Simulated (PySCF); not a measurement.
# NMR shielding calculation of C3H9NSi2

The run: NMR shielding calculation of C3H9NSi2. Method and program: GIAO KT2/pcSseg-1 NMR shielding, non-relativistic, gas phase (PySCF 2.14.0).

The run did not end well. The geometry comes from this level: GFN2-xTB.

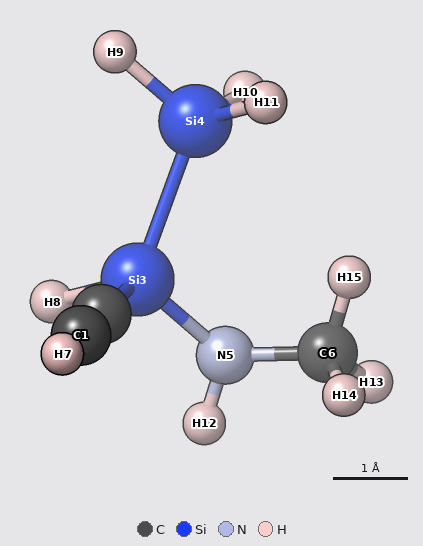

Figure 1. The input geometry (ball-and-stick view, seen at a tilt; atoms are numbered from 1 in the order of the input).

**What the run reported**

- outcome: not converged
- total energy: −414.824089 hartree
- HOMO: −5.94 eV
- LUMO: −3.25 eV
- dipole moment: 453.85 D
- hardware: 1 CPU thread, shared host
- wall time: 5.1 s
- peak memory: 0.63 GiB

**Diagnosis**

Some settings of this run were drawn to be unusual or wrong. The run did not converge. At least one of its steps failed, so the values that rest on that step are not results.

**Input file**
```
{"job": {"kind": "nmr", "xc": "KT2", "basis": "pcSseg-1", "pop": true, "scf": {"max_cycle": 2, "guess": "random"}}, "charge": 0, "multiplicity": 1}
C     -0.461946     2.832357     1.310848
C     -0.270310     1.986615     0.476643
Si     0.047382     0.625946    -0.760939
Si     2.098701    -0.326908    -0.298674
N     -1.164996    -0.603677    -0.763738
C     -1.286829    -1.626391     0.245665
H     -0.628369     3.582860     2.030525
H     -0.148368     1.253186    -2.077998
H      3.185942     0.581725    -0.673413
H      2.336171    -1.582570    -1.019090
H      2.287937    -0.638374     1.124443
H     -2.067236    -0.362086    -1.146788
H     -1.800097    -2.499201    -0.164923
H     -1.840987    -1.284779     1.128481
H     -0.291408    -1.930713     0.567044
```

The first line tells a small driver script what to run in PySCF; the rest is the geometry in Å.

Launched with:
```bash
OMP_NUM_THREADS=1 python <driver script> task.json out
```

**The program's output**
```
start from random orthonormal orbitals
final grid: 116816 points
cycle   1  E = -642.5160718448  dE = -4.186e+02  |g| = 2.962e+01  |ddm| = 6.337e+02
cycle   2  E = -414.8240893763  dE =  2.277e+02  |g| = 1.905e+01  |ddm| = 1.772e+02
SCF not converged, last energy = -414.8240893763
```

Hardware: one thread of Intel Xeon Platinum 8488C. The machine was shared with other jobs.
